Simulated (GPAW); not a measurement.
# 1T-SiO2 monolayer in an electric field

Aim: the dipole that a field along the normal induces in 1T-SiO2 monolayer.

Method: GPAW, PAW setups; layer in a repeated cell with vacuum, relaxation of atoms and in-plane cell, in the first sound run; inputs show where later runs differ, in GPAW 26.7.0.

**1. The starting structure**

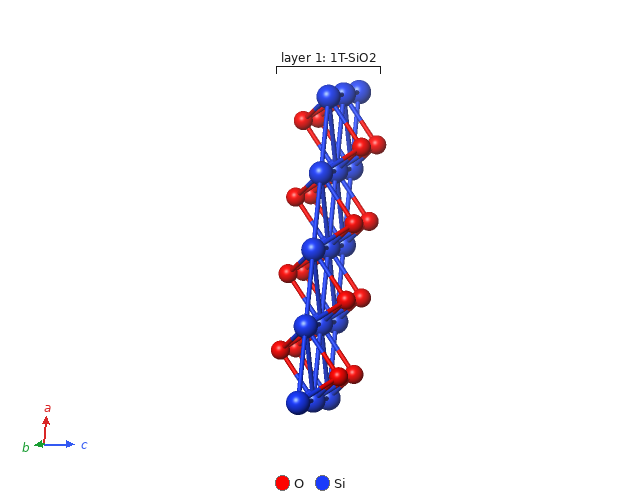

The cell as given, from the side, with the c axis across the page (oxygen red, silicon blue). 4×2×1 cells are drawn. Some periodic images of atoms are drawn too.

The cell holds 3 atoms: 2 O and 1 Si. Its edges and angles: a = 2.422 Å, b = 2.422 Å, c = 19.859 Å, α = 90.0°, β = 90.0°, γ = 120.0°. Vacuum lies along c.

**2. Relaxing the atoms**

Forces are removed first; all later runs use this geometry.

Input file run.py:

```python
import json
import numpy as np
from ase import Atoms
from ase.filters import FrechetCellFilter
from ase.optimize import BFGS
from gpaw import GPAW, PW

slab = Atoms(
    ['O', 'Si', 'O'],
    positions=[
        [1.21090, 0.69911, 9.00000],
        [0.00000, 0.00000, 9.92952],
        [-0.00000, 1.39823, 10.85904]],
    cell=[[2.4218, 0.0, 0.0], [-1.2109, 2.09734, 0.0], [0.0, 0.0, 19.859]],
    pbc=[True, True, True])

slab.calc = GPAW(mode=PW(600), xc='PBE', kpts={'size': (15, 15, 1), 'gamma': True},
                 occupations={'name': 'fermi-dirac', 'width': 0.05}, nbands='200%',
                 convergence={'density': 1e-05}, maxiter=200,
                 symmetry={'tolerance': 1e-3}, txt='slab.txt')
result = {}
# The in-plane cell is free; stress needs a cell that repeats along all three vectors
path = []
opt = BFGS(FrechetCellFilter(slab, mask=[1, 1, 0, 0, 0, 1]), maxstep=0.2)
opt.attach(lambda: path.append((slab.get_potential_energy(), slab.positions.tolist(), slab.get_forces().tolist())))
result['relaxed'] = bool(opt.run(fmax=0.02, steps=45))
result['path'] = path
result['cell'] = slab.cell.tolist()
print('in-plane lattice', slab.cell.cellpar().round(4)[[0, 1, 5]])
energy = slab.get_potential_energy()
fermi = slab.calc.get_fermi_level()
v = slab.calc.get_electrostatic_potential().mean((0, 1)) - fermi
n = slab.calc.get_pseudo_density().mean((0, 1))
L = slab.cell[2, 2]
z = np.arange(len(v)) * L / len(v)
low, high = slab.positions[:, 2].min(), slab.positions[:, 2].max()
below, above = np.interp([low - 6.8, high + 6.8], z, v)
slopes = [np.interp(x, z, np.gradient(v, z)) for x in (low - 6.8, high + 6.8)]
eps = np.array([[slab.calc.get_eigenvalues(k, s) for k in range(len(slab.calc.get_ibz_k_points()))]
                for s in range(slab.calc.get_number_of_spins())]) - fermi
top, bottom = eps[eps < 0].max(), eps[eps > 0].min()
dipole = slab.get_dipole_moment()[2]
print(f'energy {energy:.4f} eV, Fermi level {fermi:.4f} eV, dipole {dipole:.5f} e A')
print(f'potential 6.8 A off the faces, from the Fermi level: lower {below:.4f} eV, upper {above:.4f} eV')
print(f'slope of the potential there: lower {slopes[0]:.5f}, upper {slopes[1]:.5f} eV/A')
print(f'nearest levels on the mesh: {top:.4f} and {bottom:.4f} eV')
print('magnetic moment', round(slab.get_magnetic_moment(), 3))
result.update(energy=energy, fermi=fermi, dipole=dipole, below=below, above=above, slopes=slopes, edges=[top, bottom],
              z=z.tolist(), v=v.tolist(), n=n.tolist(), positions=slab.positions.tolist(),
              forces=slab.get_forces(apply_constraint=False).tolist(), moments=slab.get_magnetic_moments().tolist())
json.dump(result, open('result.json', 'w'))
```

Started as:

```console
$ OMP_NUM_THREADS=1 OPENBLAS_NUM_THREADS=1 python run.py
```

Log:

```text
Step          Energy          fmax
BFGS:    0      -21.097643        5.448178
BFGS:    1      -21.981269        3.412766
BFGS:    2      -22.585749        1.297684
BFGS:    3      -22.772550        1.142790
BFGS:    4      -22.855332        0.776544
BFGS:    5      -22.885787        0.286855
BFGS:    6      -22.887418        0.046753
BFGS:    7      -22.885508        0.007235
in-plane lattice [  2.6833   2.6833 120.    ]
energy -22.8855 eV, Fermi level -2.6336 eV, dipole 0.00030 e A
potential 6.8 A off the faces, from the Fermi level: lower 5.6968 eV, upper 5.6948 eV
slope of the potential there: lower -0.00006, upper 0.00096 eV/A
nearest levels on the mesh: -3.3587 and 3.3998 eV
magnetic moment 0.0
```

It took 2.8 min on 1 thread of Arm Neoverse V1, shared host; peak memory 0.31 GiB.

This step gave:

| Item | Value |
| --- | --- |
| dipole along the normal | 3.01e-4 e·Å |
| levels nearest the Fermi level on the mesh | -3.359, 3.400 eV from the Fermi level |

Table of electrostatic potential energy of an electron (without an applied field's), less the Fermi level, planar mean by z:

```
z (Å)  electrostatic potential energy of an electron (without an applied field's), less the Fermi level, planar mean (eV)
    0                                                                                                                5.70
    2                                                                                                                5.70
    4                                                                                                                5.70
    6                                                                                                                5.70
    8                                                                                                                4.91
   10                                                                                                               -23.0
   12                                                                                                                5.23
   14                                                                                                                5.69
   16                                                                                                                5.69
   18                                                                                                                5.70
```

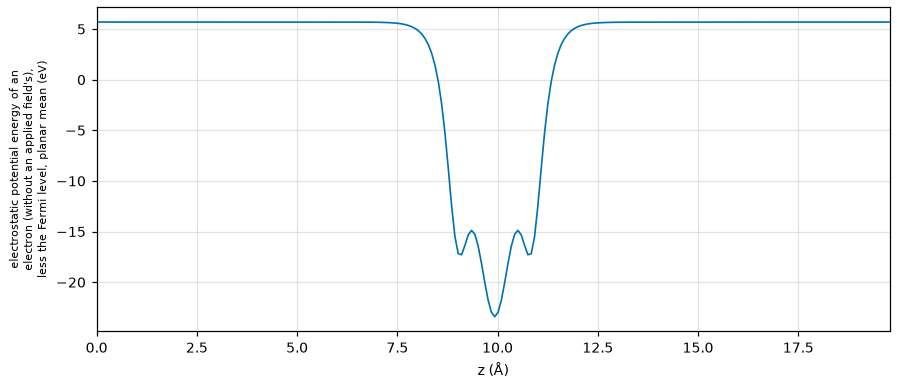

Electrostatic potential energy of an electron (without an applied field's), less the Fermi level, planar mean, plotted against z.

The pseudo valence density, planar mean by z:

```
z (Å)  pseudo valence density, planar mean (e/Å³)
    6                                      4.0e-5
    7                                     0.00147
    8                                      0.0672
    9                                        1.19
   10                                       0.389
   11                                        1.08
   12                                      0.0386
   13                                      8.8e-4
   14                                      2.4e-5
```

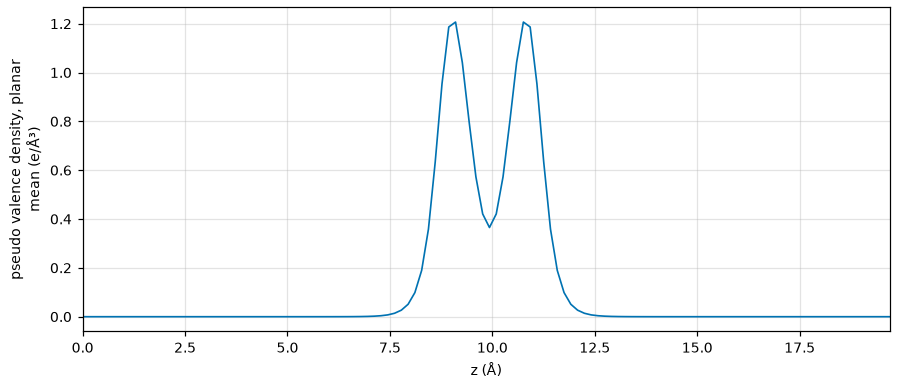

Pseudo valence density, planar mean against z.

The relaxation lowered the energy of the cell by 1.79 eV (energies extrapolated to zero smearing; the optimiser's log prints free energies). The largest force left on a free atom is 0.0024 eV/Å.

**3. The slab's potential**

With the geometry fixed, the planar mean of the potential gives the vacuum level on each side.

This step: GPAW, PAW setups; slab in vacuum (GPAW 26.7.0).

Edit run.py of step 2 so:

```diff
@@ -3,4 +3,2 @@
 from ase import Atoms
-from ase.filters import FrechetCellFilter
-from ase.optimize import BFGS
 from gpaw import GPAW, PW
@@ -10,21 +8,14 @@
     positions=[
-        [1.21090, 0.69911, 9.00000],
-        [0.00000, 0.00000, 9.92952],
-        [-0.00000, 1.39823, 10.85904]],
-    cell=[[2.4218, 0.0, 0.0], [-1.2109, 2.09734, 0.0], [0.0, 0.0, 19.859]],
-    pbc=[True, True, True])
+        [1.34163, 0.77459, 9.00000],
+        [0.00000, 0.00000, 9.92810],
+        [0.00000, 1.54918, 10.85619]],
+    cell=[[2.68325, -0.0, 0.0], [-1.34163, 2.32377, 0.0], [0.0, 0.0, 19.8562]],
+    pbc=[True, True, False])
 
-slab.calc = GPAW(mode=PW(600), xc='PBE', kpts={'size': (15, 15, 1), 'gamma': True},
+slab.calc = GPAW(mode=PW(500), xc='PBE', kpts={'size': (15, 15, 1), 'gamma': True},
                  occupations={'name': 'fermi-dirac', 'width': 0.05}, nbands='200%',
                  convergence={'density': 1e-05}, maxiter=200,
+                 poissonsolver={'dipolelayer': 'xy'},
                  symmetry={'tolerance': 1e-3}, txt='slab.txt')
 result = {}
-# The in-plane cell is free; stress needs a cell that repeats along all three vectors
-path = []
-opt = BFGS(FrechetCellFilter(slab, mask=[1, 1, 0, 0, 0, 1]), maxstep=0.2)
-opt.attach(lambda: path.append((slab.get_potential_energy(), slab.positions.tolist(), slab.get_forces().tolist())))
-result['relaxed'] = bool(opt.run(fmax=0.02, steps=45))
-result['path'] = path
-result['cell'] = slab.cell.tolist()
-print('in-plane lattice', slab.cell.cellpar().round(4)[[0, 1, 5]])
 energy = slab.get_potential_energy()
```

Log:

```text
energy -22.1964 eV, Fermi level -4.2528 eV, dipole -0.00007 e A
potential 6.8 A off the faces, from the Fermi level: lower 7.3175 eV, upper 7.3192 eV
slope of the potential there: lower -0.00073, upper 0.00073 eV/A
nearest levels on the mesh: -1.7375 and 4.9925 eV
magnetic moment 0.0
```

Run time: 18 s. Hardware: 1 thread; peak memory 0.18 GiB.

This step gave:

```yaml
dipole_along_the_normal: -6.84e-5 e·Å
levels_nearest_the_fermi_level_on_the_mesh: -1.737, 4.992 eV from the Fermi level
upper_work_function: 7.319 eV
lower_work_function: 7.318 eV
upper_ionisation_energy: 9.057 eV
```

Table of electrostatic potential energy of an electron (without an applied field's), less the Fermi level, planar mean by z:

```
z (Å)  electrostatic potential energy of an electron (without an applied field's), less the Fermi level, planar mean (eV)
    0                                                                                                                7.32
    2                                                                                                                7.32
    4                                                                                                                7.32
    6                                                                                                                7.31
    8                                                                                                                6.51
   10                                                                                                               -21.3
   12                                                                                                                6.85
   14                                                                                                                7.31
   16                                                                                                                7.32
   18                                                                                                                7.32
```

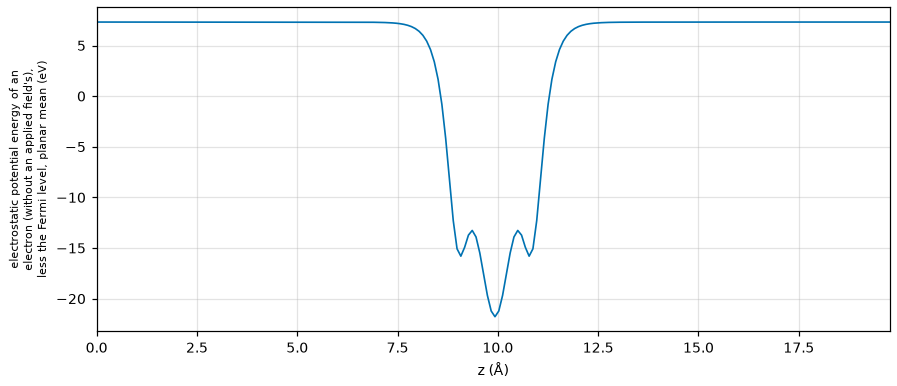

Electrostatic potential energy of an electron (without an applied field's), less the Fermi level, planar mean, plotted against z.

Pseudo valence density, planar mean against z:

```
z (Å)  pseudo valence density, planar mean (e/Å³)
    6                                      4.4e-5
    7                                     0.00146
    8                                      0.0687
    9                                        1.18
   10                                       0.385
   11                                        1.08
   12                                      0.0388
   13                                      8.8e-4
   14                                      2.6e-5
```

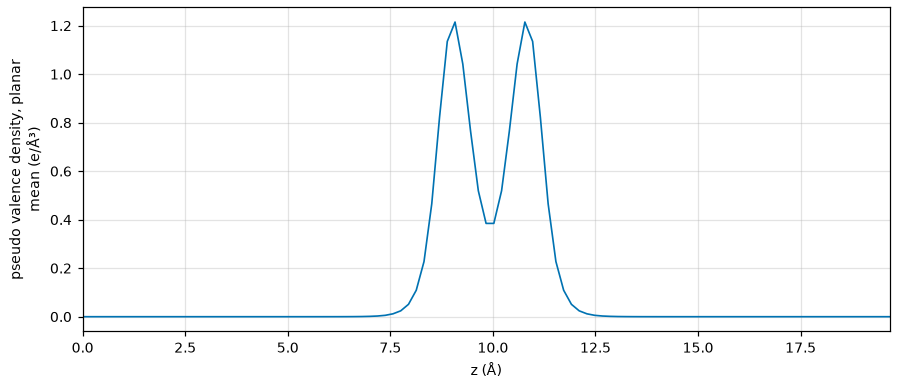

Pseudo valence density, planar mean, plotted against z.

The layer is gapped, so the Fermi level lies somewhere inside the gap, set by smearing and numerics, and these work functions are no property of the material; the band edges below the vacuum level are. The potential is flat to 7.3e-4 eV/Å where it is read, so the vacuum is wide enough.

**4. Field on**

A uniform field along the normal polarises the slab; the atoms stay fixed, so this is the electronic response alone.

Edit run.py of step 3 so:

```diff
@@ -4,2 +4,3 @@
 from gpaw import GPAW, PW
+from gpaw.external import ConstantElectricField
 
@@ -18,2 +19,3 @@
                  poissonsolver={'dipolelayer': 'xy'},
+                 external=ConstantElectricField(-0.2, [0, 0, 1]),
                  symmetry={'tolerance': 1e-3}, txt='slab.txt')
```

Log:

```text
energy -22.1983 eV, Fermi level -4.5281 eV, dipole -0.01892 e A
potential 6.8 A off the faces, from the Fermi level: lower 7.3193 eV, upper 7.8684 eV
slope of the potential there: lower -0.00073, upper 0.00073 eV/A
nearest levels on the mesh: -1.4626 and 5.2551 eV
magnetic moment 0.0
```

It took 62 s on 1 thread; peak memory 0.33 GiB.

Numbers from this step:

| Property | Result |
| --- | --- |
| dipole along the normal | -0.01892 e·Å |
| levels nearest the Fermi level on the mesh | -1.463, 5.255 eV from the Fermi level |
| potential below the slab, the applied field's own ramp left out | 7.319 eV from the Fermi level |
| potential above the slab, the applied field's own ramp left out | 7.868 eV from the Fermi level |

Electrostatic potential energy of an electron (without an applied field's), less the Fermi level, planar mean against z:

```
z (Å)  electrostatic potential energy of an electron (without an applied field's), less the Fermi level, planar mean (eV)
    0                                                                                                                7.59
    1                                                                                                                7.32
    2                                                                                                                7.32
    3                                                                                                                7.32
    4                                                                                                                7.32
    5                                                                                                                7.32
    6                                                                                                                7.31
    7                                                                                                                7.29
    8                                                                                                                6.53
    9                                                                                                               -15.1
   10                                                                                                               -21.1
   11                                                                                                               -10.5
   12                                                                                                                7.38
   13                                                                                                                7.85
   14                                                                                                                7.86
   15                                                                                                                7.87
   16                                                                                                                7.87
   17                                                                                                                7.87
   18                                                                                                                7.87
   19                                                                                                                7.87
```

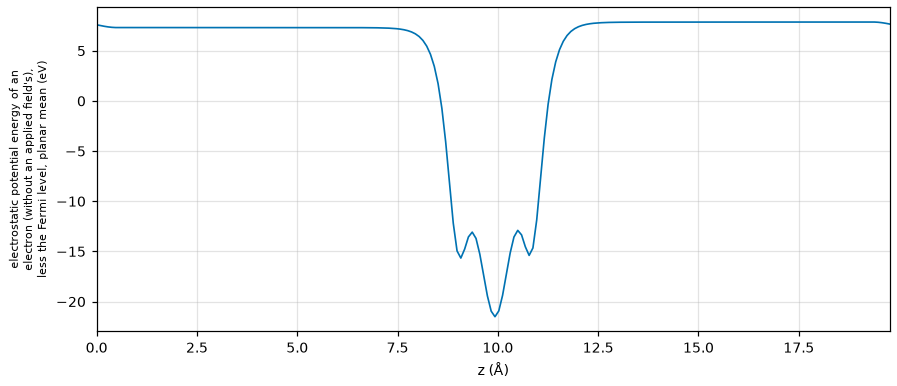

Electrostatic potential energy of an electron (without an applied field's), less the Fermi level, planar mean, plotted against z.

Force by atom:

```
atom  x (eV/Å)  y (eV/Å)  z (eV/Å)   size
  O1    -0.001     0.001     0.072  0.072
 Si2     0.000     0.000    -0.164  0.164
  O3     0.001    -0.001     0.096  0.096
```

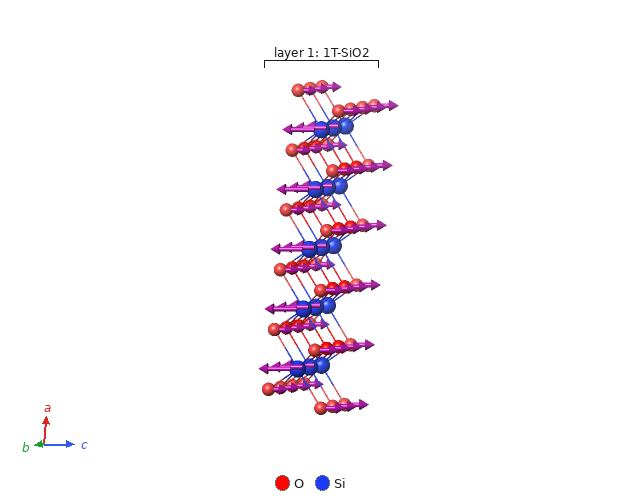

Force as arrows, the longest 0.164 eV/Å. 4×2×1 cells are drawn. Some periodic images of atoms are drawn too.

The dipole is now -0.0189 e Å, against -6.8e-5 in the run without a field.

**5. Field on**

Edit run.py of step 4 so:

```diff
@@ -19,3 +19,3 @@
                  poissonsolver={'dipolelayer': 'xy'},
-                 external=ConstantElectricField(-0.2, [0, 0, 1]),
+                 external=ConstantElectricField(-0.1, [0, 0, 1]),
                  symmetry={'tolerance': 1e-3}, txt='slab.txt')
```

Log:

```text
energy -22.1969 eV, Fermi level -4.5267 eV, dipole -0.00946 e A
potential 6.8 A off the faces, from the Fermi level: lower 7.4550 eV, upper 7.7295 eV
slope of the potential there: lower -0.00073, upper 0.00073 eV/A
nearest levels on the mesh: -1.4637 and 5.2633 eV
magnetic moment 0.0
```

Run time: 67 s. Hardware: 1 thread; peak memory 0.33 GiB.

This step gave:

```yaml
dipole_along_the_normal: -0.009459 e·Å
levels_nearest_the_fermi_level_on_the_mesh: -1.464, 5.263 eV from the Fermi level
potential_below_the_slab_the_applied_field_s_own_ramp_left_out: 7.455 eV from the Fermi level
potential_above_the_slab_the_applied_field_s_own_ramp_left_out: 7.730 eV from the Fermi level
```

The electrostatic potential energy of an electron (without an applied field's), less the Fermi level, planar mean by z:

```
z (Å)  electrostatic potential energy of an electron (without an applied field's), less the Fermi level, planar mean (eV)
    0                                                                                                                7.59
    1                                                                                                                7.46
    2                                                                                                                7.46
    3                                                                                                                7.45
    4                                                                                                                7.45
    5                                                                                                                7.45
    6                                                                                                                7.45
    7                                                                                                                7.43
    8                                                                                                                6.66
    9                                                                                                               -15.0
   10                                                                                                               -21.1
   11                                                                                                               -10.6
   12                                                                                                                7.25
   13                                                                                                                7.71
   14                                                                                                                7.72
   15                                                                                                                7.73
   16                                                                                                                7.73
   17                                                                                                                7.73
   18                                                                                                                7.73
   19                                                                                                                7.73
```

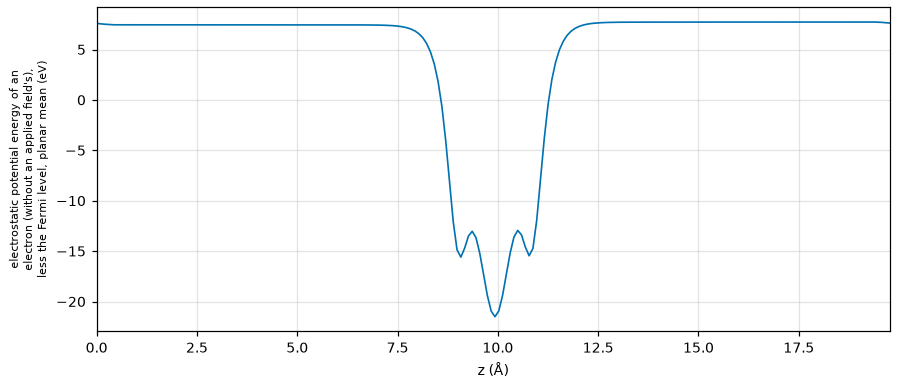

Electrostatic potential energy of an electron (without an applied field's), less the Fermi level, planar mean against z.

Force by atom:

```
atom  x (eV/Å)  y (eV/Å)  z (eV/Å)    size
  O1   -0.0015    0.0010    0.0306  0.0307
 Si2    0.0001    0.0000   -0.0819  0.0819
  O3    0.0014   -0.0010    0.0531  0.0531
```

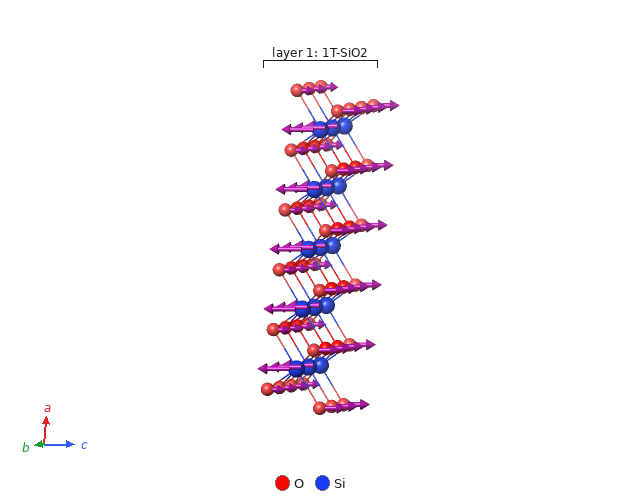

Force as arrows, the longest 0.0819 eV/Å. 4×2×1 cells are drawn. Some periodic images of atoms are drawn too.

The dipole is now -0.00946 e Å, against -6.8e-5 in the run without a field.

**6. In a field**

Edit run.py of step 5 so:

```diff
@@ -19,3 +19,3 @@
                  poissonsolver={'dipolelayer': 'xy'},
-                 external=ConstantElectricField(-0.1, [0, 0, 1]),
+                 external=ConstantElectricField(-0.05, [0, 0, 1]),
                  symmetry={'tolerance': 1e-3}, txt='slab.txt')
```

Log:

```text
energy -22.1966 eV, Fermi level -4.5264 eV, dipole -0.00473 e A
potential 6.8 A off the faces, from the Fermi level: lower 7.5234 eV, upper 7.6606 eV
slope of the potential there: lower -0.00073, upper 0.00073 eV/A
nearest levels on the mesh: -1.4639 and 5.2653 eV
magnetic moment 0.0
```

Run time: 66 s. Hardware: 1 thread; peak memory 0.33 GiB.

[end of part 1 of 2]

[Logs are printed without paths, hosts, clocks, repeated set-up lines and the standing remarks that a program may print on its own settings, such as how far it seeks lower states.]

[Hosts, paths, dates, database ids (printed as entryN), source tags and the programs' standing remarks are cut or masked in the printed files.]
